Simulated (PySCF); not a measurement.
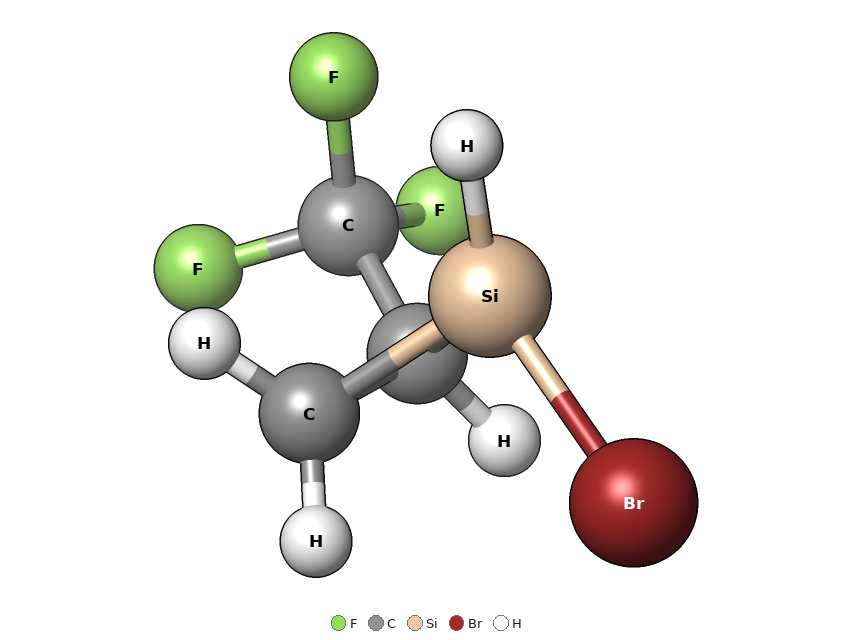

Geometry: a frame of a GFN2-xTB molecular-dynamics simulation, not a minimum. Method: PBE0/pcSseg-1, gas phase (PySCF 2.14.0).

Q: Give the HOMO energy (Kohn–Sham orbital) at this level.

A: −7.01 eV.

Q: Estimate the dipole moment.

A: 0.91 D.

Q: Give the LUMO energy (Kohn–Sham orbital) at this level.

A: −1.35 eV.

Time and hardware: the PBE0/pcSseg-1 NMR shielding run behind this (12 atoms in its input) took 68 s on one thread (processor not recorded).
